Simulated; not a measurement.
A series of calculations on C₄H₁₂Si₂

### Relaxation

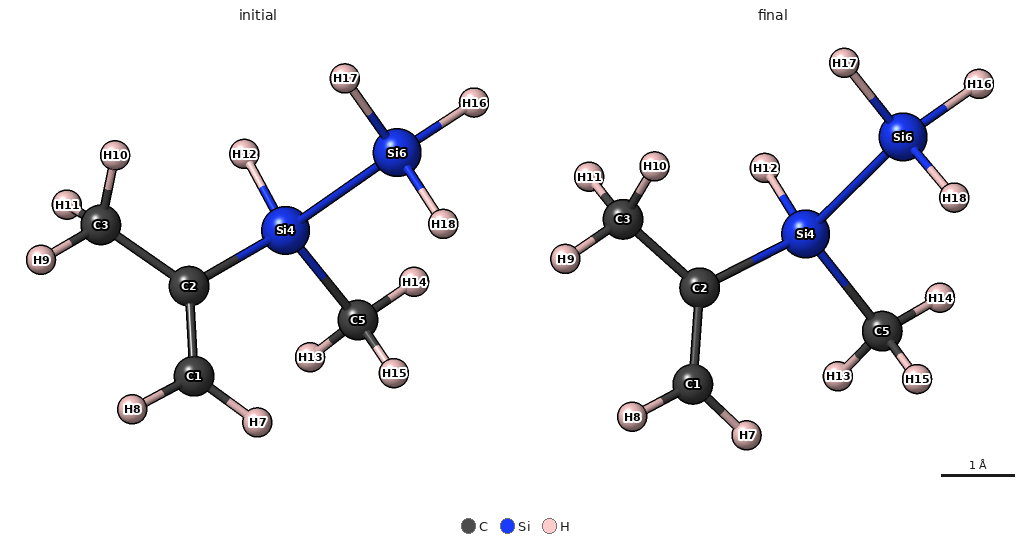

The structure of C4H12Si2 before (left) and after (right) a relaxation, at one scale.

The picture is a ball-and-stick view, seen from a free direction.

The run was meant to prepare an end point of a later path (torsion) calculation, from a guessed geometry; whether the relaxed structure still is that end point isn't judged here.

Method: RKS B3LYP/6-31G* in the program. Set-up: no spin polarisation; force threshold 0.015 eV/Å; at most 40 steps.

Summarise the run.

The energy falls by 7.02 kcal/mol in 16 accepted moves (18 points after the start). The largest force component goes from 2.4 to 0.013 eV/Å. The line search rejected the trial steps at points 3, 9 of the run, counted from 0. The forces were under the threshold at step 11 (counted from 0), but the run went on from there. H7 moves most after the best rigid fit: 0.77 Å. By element the largest moves are H 0.77 Å, C 0.42 Å, Si 0.27 Å. Some distances before and after: C1–H8 1.145 → 1.091 Å, C2–Si4 1.838 → 1.891 Å, C5–H13 1.043 → 1.096 Å, Si4–Si6 2.394 → 2.360 Å. Bond angles that change, for instance: C5–Si4–Si6 106.5° → 110.3°, H9–C3–H11 104.3° → 108.0°, C2–C3–H9 115.2° → 111.6°. Among other motions, groups turn about C2–Si4 by about 25°. The run took 37 s on 2 threads of AMD EPYC 9R45 96-Core Processor (Zen 5), on a shared host, peak memory 0.35 GiB.

### Relaxation

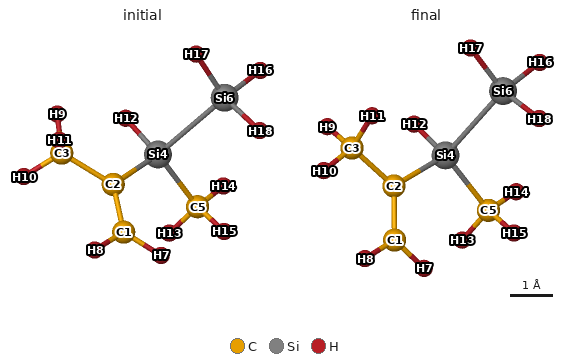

The structure of C$_{4}$H$_{12}$Si$_{2}$ before (left) and after (right) a relaxation, at one scale.

The picture is a ball-and-stick view, seen at a tilt.

The run was meant to prepare an end point of a later path (torsion) calculation, from a guessed geometry; whether the relaxed structure still is that end point isn't judged here.

Method: RKS B3LYP/6-31G*.

Input
```yaml
crystal:
  periodic: [false, false, false]
  atoms:
    - { symbol: C, position_ang: [0.6913, 1.3683, -1.3767] }
    - { symbol: C, position_ang: [0.6756, 0.9347, -0.1322] }
    - { symbol: C, position_ang: [1.2165, 1.7467, 0.9914] }
    - { symbol: Si, position_ang: [0.1112, -0.7531, 0.3283] }
    - { symbol: C, position_ang: [0.3284, -2.015, -1.0292] }
    - { symbol: Si, position_ang: [-2.237, -0.6328, 0.7775] }
    - { symbol: H, position_ang: [0.2656, 0.8487, -2.2192] }
    - { symbol: H, position_ang: [1.0642, 2.4199, -1.6331] }
    - { symbol: H, position_ang: [1.16758, 1.26629, 1.98697] }
    - { symbol: H, position_ang: [2.26273, 2.05534, 0.8572] }
    - { symbol: H, position_ang: [0.63744, 2.70732, 1.11745] }
    - { symbol: H, position_ang: [0.7754, -1.1945, 1.5755] }
    - { symbol: H, position_ang: [1.3418, -2.0497, -1.2736] }
    - { symbol: H, position_ang: [-0.0312, -2.993, -0.687] }
    - { symbol: H, position_ang: [-0.2122, -1.761, -1.9243] }
    - { symbol: H, position_ang: [-2.7341, -1.9509, 1.2142] }
    - { symbol: H, position_ang: [-2.4965, 0.3525, 1.8715] }
    - { symbol: H, position_ang: [-2.9932, -0.2102, -0.4235] }
basis:
  gaussian: { orbitals: "6-31G*" }
hamiltonian:
  xc: b3lyp
relax:
  f_tol: 0.015
  max_steps: 40
```

Run as
```bash
dft run input.yaml --threads 2 --pin off --max-ram 3072MiB --backend cpu --events-out ev --progress --plain --runs-dir out
```

What changed between the two?

Answer. Over 18 accepted moves (20 points after the start) the energy falls by 0.393 eV. The largest force component goes from 2.4 to 0.011 eV/Å. The line search rejected the trial steps at points 3, 19 of the run, counted from 0. The largest move after the best rigid fit is that of H10, 1.20 Å. Largest moves by element: H 1.20 Å, C 0.53 Å, Si 0.21 Å. Near-neighbour distances that change, for instance: C1–H8 1.145 → 1.091 Å, C5–H13 1.043 → 1.096 Å, C2–Si4 1.838 → 1.891 Å, Si4–Si6 2.394 → 2.360 Å. Among the angles between lasting bonds that change: C2–C3–H9 115.2° → 111.3°, C5–Si4–Si6 106.5° → 110.3°, H13–C5–H14 111.2° → 107.8°. Among other motions, groups turn about C2–C3 by about 60°, C2–Si4 by about 25°. Cost: 40 s on 2 threads of AMD EPYC 9R45 96-Core Processor (Zen 5), on a shared host, peak memory 0.34 GiB.

### Path

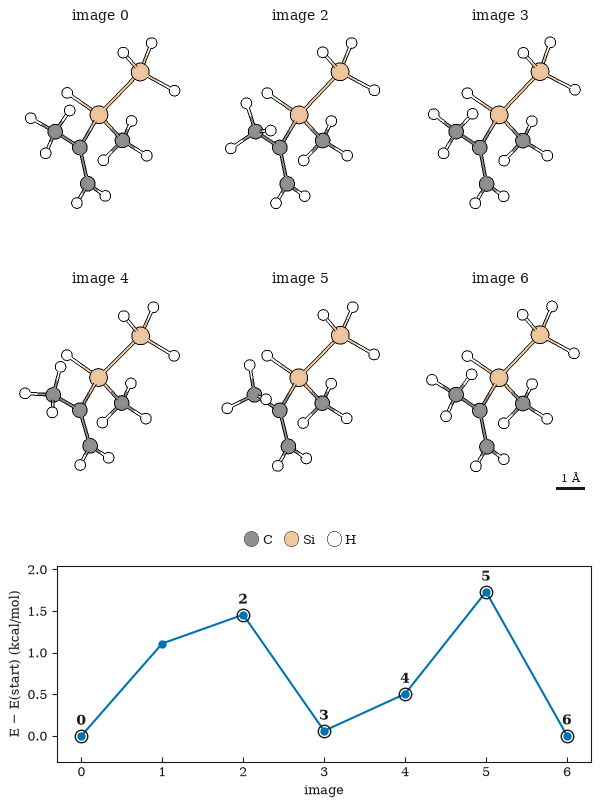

A nudged-elastic-band calculation for C$_{4}$H$_{12}$Si$_{2}$. Images are numbered from 0 (start) to 6 (end). A ball-and-stick model, seen from a free direction.

These are results of RKS B3LYP/6-31G*, not measurements. Set-up: 5 movable images; climbing image; force threshold 0.05 eV/Å; iteration limit 60; starting path through a guess of the saddle point.

What happens along the path, and what is the barrier?

The path has more than one stage, and so few images may leave a stage unresolved. No bond forms or breaks between the ends. The two ends have the same energy, and the highest point, image 5, lies 1.73 kcal/mol above the start. The profile has 2 maxima (images 2, 5) with a dip at image 3 (+0.06 kcal/mol), so the process runs in steps. The band converged in 16 iterations. The largest component of the band force went from 130 to 0.043 eV/Å. The climbing image converged on the top of the path. Its vibrational analysis gives one imaginary mode (185i cm⁻¹), as a transition state must have.

Cost: 2.6 min on 2 threads of AMD EPYC 9R45 96-Core Processor (Zen 5), on a shared host, peak memory 0.37 GiB.
